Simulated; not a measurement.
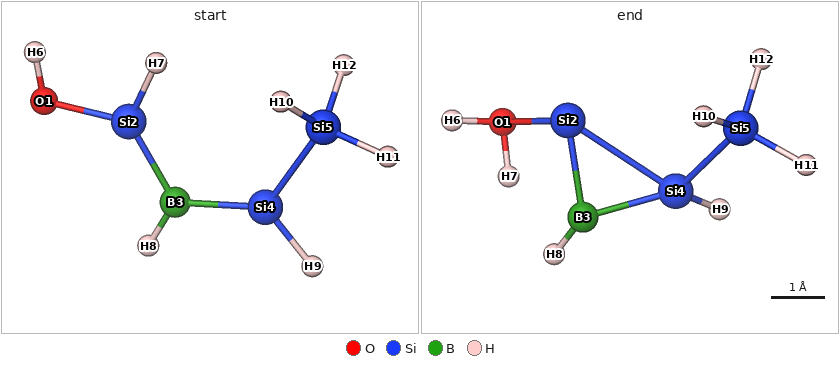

The two relaxed end points of a path for BSi3H7O. A ball-and-stick model, seen at a tilt.

Theory: RKS PBE-D4/STO-3G.

Settings: 9 movable images; climbing image; force threshold 0.03 eV/Å; iteration limit 60.

Start:
```xyz
12

O    -0.0980    1.0302    3.3148
Si   -0.0133    0.5074    1.6874
B    -1.0891   -0.7785    0.9570
Si   -0.8006   -1.0674   -0.8093
Si    0.7048   -0.0478   -2.1358
H     0.6254    1.7664    3.3883
H     1.0295    1.2912    1.0104
H    -1.8968   -1.3406    1.5871
H    -1.5885   -2.0206   -1.5915
H     2.0161    0.0509   -1.5091
H     0.8805   -0.7604   -3.3931
H     0.3068    1.3142   -2.4722
```

End:
```xyz
12

O    -0.4767    1.3311    2.4608
Si    0.7601    0.7084    0.9673
B    -0.1479   -0.9445    1.1206
Si   -0.5891   -0.6606   -0.6354
Si    0.8033   -0.1365   -2.3212
H     0.1183    1.3719    3.3049
H    -0.8989    0.3823    2.5753
H    -0.9460   -1.2970    1.9267
H    -1.9569   -0.7491   -1.1544
H     2.2003   -0.2051   -1.9172
H     0.6394   -1.0577   -3.4409
H     0.5711    1.2018   -2.8525
```

Question: Predict the minimum-energy path and its barrier.

Answer: Forward barrier 2.97 eV, backward barrier 0.91 eV, with image 5 at the top; the reaction energy is +2.06 eV. A hydrogen atom shifts from one atom to another. Breaking: Si2–H7 (1.47 → 1.58 at the top → 2.33 Å). Forming: O1–H7 (2.58 → 1.41 at the top → 1.04 Å). The band converged in 29 iterations. The largest component of the band force went from 48 to 0.014 eV/Å. The climbing image converged on the top of the path. Its vibrational analysis gives one imaginary mode (996i cm⁻¹), as a transition state must have.

Energies of the converged images:

| image | path (Å) | E (eV) |
| --- | --- | --- |
| 0 | 0.00 | 0.000 |
| 1 | 0.84 | 0.041 |
| 2 | 1.69 | 0.164 |
| 3 | 2.53 | 0.319 |
| 4 | 3.38 | 0.938 |
| 5 | 4.22 | 2.969 |
| 6 | 5.26 | 2.303 |
| 7 | 6.30 | 2.298 |
| 8 | 7.34 | 2.232 |
| 9 | 8.39 | 2.130 |
| 10 | 9.43 | 2.061 |

The geometry at the top of the path:

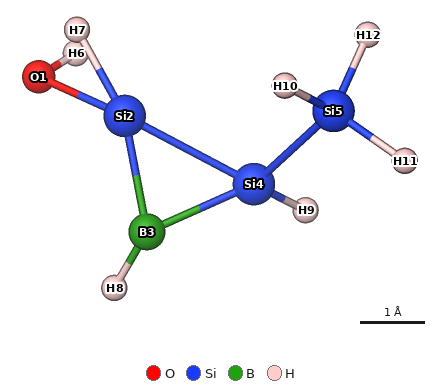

Limits of the set-up: STO-3G is a minimal basis, so the numbers are rough.

The run took 11 min on 1 thread of Arm Neoverse V1, with other jobs on the host, peak memory 0.1 GiB.
